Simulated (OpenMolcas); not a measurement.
**NO+ (SMILES N#[O+]): a chain of runs**

We compute the energy (UHF/STO-3G), then the energy (CASSCF(6,6)/STO-3G), then the energy (CASPT2(6,6)/STO-3G), then a single-point energy (SC-NEVPT2(6,6)/STO-3G) of NO+. 

Program for the calculation: OpenMolcas 26.06.

3 further runs of the same task are left out: 2 that didn't finish, 1 set aside as unsound or not needed.

## (1) The structure to begin with

The species is NO+ (2 atoms), meant as a singlet with charge +1. As SMILES, `N#[O+]`. The N1–O2 distance was set to 2.126 Å, away from the relaxed value.

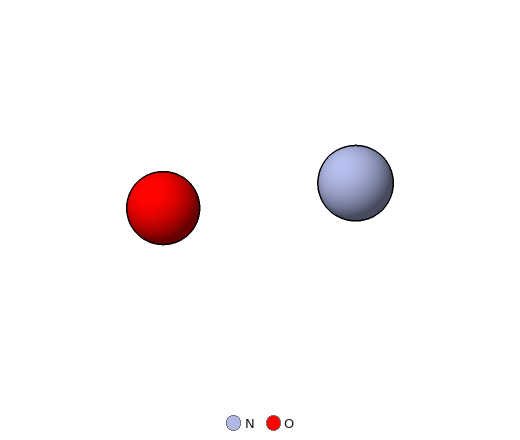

The structure, seen from a chosen angle (nitrogen light blue, oxygen red).

## (2) The energy at UHF/STO-3G (run 1)

mol.xyz

```xyz
2

N      0.000000     0.000000    -1.063180
O      0.000000     0.000000     1.063220
```

step1.input

```
* NO Hartree-Fock
&GATEWAY
BasLib = $CurrDir
Coord = mol.xyz
Basis = STO-3G
Group = NoSym
&SEWARD
&SCF
UHF
Charge = 1
Scramble = 0.25
PrOrbitals = 1 1
```

The basis set STO-3G is read from a file made from the Basis Set Exchange's data (not shown).

Launch:

```sh
$ export MOLCAS_MEM=1860
$ pymolcas step1.input > step1.log
```

Log, cut to the lines that bear on the results:

```text
--- Start Module: gateway ---
[...]
--- Stop Module: gateway /rc=_RC_ALL_IS_WELL_ ---
--- Start Module: seward ---
[...]
      Basis functions           10
--- Stop Module: seward /rc=_RC_ALL_IS_WELL_ ---
--- Start Module: scf ---
[...]
       Convergence after  68 Iterations
[...]
::    Total SCF energy                               -127.0456503683
[...]
      Total spin, S                                     1.1241792658
[...]
      Total electronic charge=   14.000000
      Total            charge=    1.000000
[...]
      Dipole Moment (debye):
      Origin of the operator (angstrom)=    0.0000    0.0000    0.0706
                   X=  5.2486E-07               Y=  2.2968E-06               Z= -1.9714E-01           Total=  1.9714E-01
      Center of Charge (angstrom)
[...]
--- Stop Module: scf /rc=_RC_ALL_IS_WELL_ ---
[...]
```

Wall time 2.9 s (1 thread of Arm Neoverse V1, shared host); peak memory 0.37 GiB.

## (3) The energy at CASSCF(6,6)/STO-3G (run 2)

mol.xyz is that of step 2.

step2.inp

```
>>> EXPORT MOLCAS_PRINT=2
&GATEWAY
BasLib=$CurrDir
Coord=mol.xyz
Basis=STO-3G
Group=NoSym
&SEWARD
&RASSCF
FileOrb=$CurrDir/step1.UnaOrb
Spin=1
Nactel=6 0 0
Inactive=4
Ras2=6
OrbListing=Nothing
OrbAppear=Compact
```

The basis set STO-3G is read from a file made from the Basis Set Exchange's data (not shown).

Launch:

```sh
$ export MOLCAS_MEM=1860
$ pymolcas step2.inp > step2.log
```

Log, cut to the lines that bear on the results:

```text
--- Start Module: gateway ---
[...]
--- Stop Module: gateway /rc=_RC_ALL_IS_WELL_ ---
--- Start Module: seward ---
[...]
      Basis functions           10
--- Stop Module: seward /rc=_RC_ALL_IS_WELL_ ---
--- Start Module: rasscf ---
[...]
      Number of active orbitals                  6
[...]
      Spin quantum number                      0.0
[...]
      Active orbitals                            6
[...]
      Number of CSFs                           175
[...]
      Number of root(s) required                 1
[...]
      Convergence after  9 iterations
[...]
      printout of CI-coefficients larger than  0.05 for root  1
      energy=    -127.205084
      conf/sym  111111     Coeff  Weight
             1  222000  -0.46206 0.21350
            11  220200   0.36593 0.13390
            18  2udud0  -0.36360 0.13220
            26  u2du0d  -0.20878 0.04359
            31  202020   0.36593 0.13390
            39  ud20ud   0.20878 0.04359
[...]
      Natural orbitals and occupation numbers for root  1
      sym 1:   1.646740   1.161602   1.161602   0.838399   0.838399   0.353257
      ************************************************************************************************************************
      *                                                    Final results                                                     *
[...]
::    RASSCF root number  1 Total energy:   -127.20508437
[...]
      Total electronic charge=   14.000000
      Total            charge=    1.000000
[...]
      Dipole Moment (debye):
      Origin of the operator (angstrom)=    0.0000    0.0000    0.0706
                   X= -5.0069E-07               Y= -2.1900E-07               Z=  1.7903E+00           Total=  1.7903E+00
      Center of Charge (angstrom)
[...]
--- Stop Module: rasscf /rc=_RC_ALL_IS_WELL_ ---
[...]
```

Run time: 2.1 s. Hardware: 1 thread of Arm Neoverse V1, shared host; peak memory 0.37 GiB.

## (4) The energy at CASPT2(6,6)/STO-3G (run 3)

mol.xyz is that of step 3.

step3.input

```
>>> EXPORT MOLCAS_PRINT=2

&GATEWAY
 BasLib=$CurrDir
 Coord=mol.xyz
 Basis=STO-3G
 Group=NoSym

&SEWARD

&RASSCF
 FileOrb=$CurrDir/step2.RasOrb
 Spin=1
 Nactel=6 0 0
 Inactive=4
 Ras2=6
 OrbListing=Nothing
 OrbAppear=Compact

&CASPT2
 Imaginary=0.1
 Frozen=2
```

The basis set STO-3G is read from a file made from the Basis Set Exchange's data (not shown).

Launch:

```sh
$ export MOLCAS_MEM=1860
$ pymolcas step3.input > step3.log
```

Log, cut to the lines that bear on the results:

```text
--- Start Module: gateway ---
[...]
--- Stop Module: gateway /rc=_RC_ALL_IS_WELL_ ---
[...]
      Basis functions           10
[...]
--- Start Module: rasscf ---
[...]
      Number of active orbitals                  6
[...]
      Spin quantum number                      0.0
[...]
      Active orbitals                            6
[...]
      Number of CSFs                           175
[...]
      Number of root(s) required                 1
[...]
      Convergence after  4 iterations
[...]
      printout of CI-coefficients larger than  0.05 for root  1
      energy=    -127.205084
      conf/sym  111111     Coeff  Weight
             1  222000  -0.46206 0.21350
            11  220200   0.36593 0.13390
            18  2udud0  -0.36360 0.13220
            26  u2du0d  -0.20878 0.04359
            31  202020   0.36593 0.13390
            39  ud20ud   0.20878 0.04359
[...]
      Natural orbitals and occupation numbers for root  1
      sym 1:   1.646739   1.161603   1.161603   0.838399   0.838399   0.353258
      ************************************************************************************************************************
      *                                                    Final results                                                     *
[...]
::    RASSCF root number  1 Total energy:   -127.20508437
[...]
      Total electronic charge=   14.000000
      Total            charge=    1.000000
[...]
      Dipole Moment (debye):
      Origin of the operator (angstrom)=    0.0000    0.0000    0.0706
                   X= -3.4917E-07               Y= -1.8447E-07               Z=  1.7903E+00           Total=  1.7903E+00
      Center of Charge (angstrom)
[...]
--- Stop Module: rasscf /rc=_RC_ALL_IS_WELL_ ---
--- Start Module: caspt2 ---
[...]
 ###    WARNING: User changed nr of frozen orbitals.                         ###
 ###############################################################################
[...]
      E2 (Variational):          -0.0046192844
      Total energy:            -127.2097036506
[...]
      Reference weight:           0.99641
[...]
::    CASPT2 Root  1     Total energy:   -127.20970365
[...]
--- Stop Module: caspt2 /rc=_RC_ALL_IS_WELL_ ---
[...]
```

Wall time 1.9 s (1 thread of Arm Neoverse V1, shared host); peak memory 0.37 GiB.

## (5) The energy at SC-NEVPT2(6,6)/STO-3G (run 4)

mol.xyz is that of step 4.

step4.input

```
&gateway
 baslib
 $CurrDir
 coord
 mol.xyz
 basis
 STO-3G
 group
 NoSym

&seward

&rasscf
 fileorb
 $CurrDir/step2.RasOrb
 spin
 1
 nactel
 6 0 0
 inactive
 4
 ras2
 6
 orblisting
 Nothing
 orbappear
 Compact

&caspt2
 sc-nevpt2
 frozen
 2
```

The basis set STO-3G is read from a file made from the Basis Set Exchange's data (not shown).

Launch:

```sh
$ export MOLCAS_MEM=1860
$ pymolcas step4.input > step4.log
```

Log, cut to the lines that bear on the results:

```text
--- Start Module: gateway ---
[...]
--- Stop Module: gateway /rc=_RC_ALL_IS_WELL_ ---
[...]
      Basis functions           10
[...]
--- Start Module: rasscf ---
[...]
      Number of active orbitals                  6
[...]
      Spin quantum number                      0.0
[...]
      Active orbitals                            6
[...]
      Number of CSFs                           175
[...]
      Number of root(s) required                 1
[...]
      Convergence after  4 iterations
[...]
      printout of CI-coefficients larger than  0.05 for root  1
      energy=    -127.205084
      conf/sym  111111     Coeff  Weight
             1  222000  -0.46206 0.21350
            11  220200   0.36593 0.13390
            18  2udud0  -0.36360 0.13220
            26  u2du0d  -0.20878 0.04359
            31  202020   0.36593 0.13390
            39  ud20ud   0.20878 0.04359
[...]
      Natural orbitals and occupation numbers for root  1
      sym 1:   1.646739   1.161603   1.161603   0.838399   0.838399   0.353258
      ************************************************************************************************************************
      *                                                    Final results                                                     *
[...]
::    RASSCF root number  1 Total energy:   -127.20508437
[...]
      Total electronic charge=   14.000000
      Total            charge=    1.000000
[...]
      Dipole Moment (debye):
      Origin of the operator (angstrom)=    0.0000    0.0000    0.0706
                   X= -3.4917E-07               Y= -1.8447E-07               Z=  1.7903E+00           Total=  1.7903E+00
      Center of Charge (angstrom)
[...]
--- Stop Module: rasscf /rc=_RC_ALL_IS_WELL_ ---
--- Start Module: caspt2 ---
[...]
 ###    WARNING: User changed nr of frozen orbitals.                         ###
 ###############################################################################
[...]
      E2 (Variational):          -0.0031333781
[...]
      E2 (Variational):          -0.0031023949
      Total energy:            -127.2081867611
[...]
      Reference weight:           0.99848
[...]
::    SC-NEVPT2 Root  1     Total energy:   -127.20818676
[...]
--- Stop Module: caspt2 /rc=_RC_ALL_IS_WELL_ ---
[...]
```

Run time: 1.9 s. Hardware: 1 thread of Arm Neoverse V1, shared host; peak memory 0.37 GiB.

## (6) Results

| quantity | value |
| --- | --- |
| run 1, UHF/STO-3G: total energy | -127.04565 Eh |
| run 1, UHF/STO-3G: HOMO energy | -20.64 eV |
| run 1, UHF/STO-3G: LUMO energy | -8.91 eV |
| run 1, UHF/STO-3G: HOMO–LUMO gap | 11.73 eV |
| run 1, UHF/STO-3G: ⟨S²⟩ | 2.388 |
| run 2, CASSCF(6,6)/STO-3G: total energy | -127.20508 Eh |
| run 3, CASPT2(6,6)/STO-3G: total energy | -127.20970 Eh |
| run 4, SC-NEVPT2(6,6)/STO-3G: total energy | -127.20819 Eh |

**Reading.** ⟨S²⟩ (run 1, UHF/STO-3G) is 2.39 where a pure singlet has 0.00: the reference is spin-contaminated. The run (run 1, UHF/STO-3G) may have ended on a state above the lowest.
